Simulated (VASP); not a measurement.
This input was run:

POSCAR:
```
BaS                                     
1.0
    0.0000000000      3.1516670685      3.1516670685
    3.1516670685      0.0000000000      3.1516670685
    3.1516670685      3.1516670685     -0.0000000000
  Ba              S             
     1     1
Direct
     0.0000000000000000    0.0000000000000000    0.0000000000000000
     0.5000000000000000    0.5000000000000000    0.5000000000000000
```

INCAR.step1:
```
PREC = Accurate
ENCUT = 520
EDIFF = 1E-7
ISMEAR = 0
SIGMA = 0.02
LREAL = False
LASPH = True
NELM = 100
ALGO = Normal
ISIF = 2
LWAVE = False
LCHARG = True
NBANDS = 15
```

KPOINTS.step1:
```
regular mesh
0
Gamma
  8 8 8
```

INCAR.step2:
```
PREC = Accurate
ENCUT = 520
EDIFF = 1E-7
ISMEAR = 0
SIGMA = 0.05
LREAL = False
LASPH = True
NELM = 100
ALGO = Normal
ISIF = 2
LWAVE = False
LCHARG = False
NBANDS = 15
ICHARG = 11
```

KPOINTS.step2:
```
path GXWKGLUWLK,UX
15
line-mode
reciprocal
 0.0000000000  0.0000000000  0.0000000000  G
 0.5000000000  0.0000000000  0.5000000000  X

 0.5000000000  0.0000000000  0.5000000000  X
 0.5000000000  0.2500000000  0.7500000000  W

 0.5000000000  0.2500000000  0.7500000000  W
 0.3750000000  0.3750000000  0.7500000000  K

 0.3750000000  0.3750000000  0.7500000000  K
 0.0000000000  0.0000000000  0.0000000000  G

 0.0000000000  0.0000000000  0.0000000000  G
 0.5000000000  0.5000000000  0.5000000000  L

 0.5000000000  0.5000000000  0.5000000000  L
 0.6250000000  0.2500000000  0.6250000000  U

 0.6250000000  0.2500000000  0.6250000000  U
 0.5000000000  0.2500000000  0.7500000000  W

 0.5000000000  0.2500000000  0.7500000000  W
 0.5000000000  0.5000000000  0.5000000000  L

 0.5000000000  0.5000000000  0.5000000000  L
 0.3750000000  0.3750000000  0.7500000000  K

 0.6250000000  0.2500000000  0.6250000000  U
 0.5000000000  0.0000000000  0.5000000000  X
```

System: rocksalt BaS, space group Fm-3m (No. 225), 2 atoms in the primitive cell.

Level of theory: LDA, VASP PAW LDA potentials, release 64 (Ba_sv, S), no spin polarisation, no spin-orbit coupling, 8×8×8 k mesh, 520 eV cutoff, Gaussian smearing of 0.02 eV; code VASP 6.6.1.

What will the band structure look like? The path is Γ–X–W–K–Γ–L–U–W–L–K|U–X.

The bands leave a gap. The gap along this path is 1.83 eV and indirect, from the valence-band top at Γ to the conduction-band bottom at X; the smallest direct gap is 1.94 eV, at X. Three bands meet at the valence-band top at Γ: it is triply degenerate (spin aside). The direct gaps are 3.62 eV at K, 4.64 eV at W and 3.62 eV at U.

Spin-orbit coupling is left out, which matters for Ba. LDA, GGA and most meta-GGA functionals understate gaps. The cell was built from a pattern and not relaxed, so its bond lengths can be off.

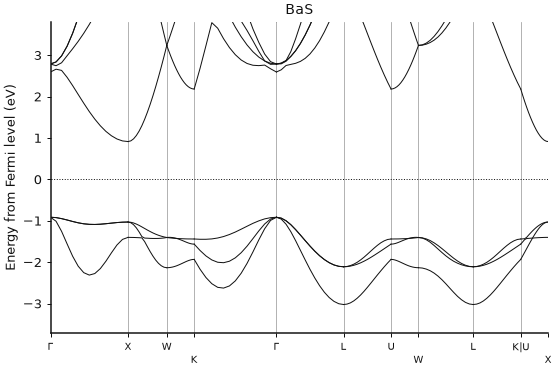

Band structure. Energies are counted from the Fermi level, put mid-gap where there is a gap.

Time and hardware: the LDA band structure behind this (2 atoms in its input) took 84 s (wall time) on one MPI rank of Intel Xeon Platinum 8259CL (Skylake/Cascade Lake). Launch command: `mpirun -np 1 vasp_std > vasp.out`. The host was shared, so the time is rough.
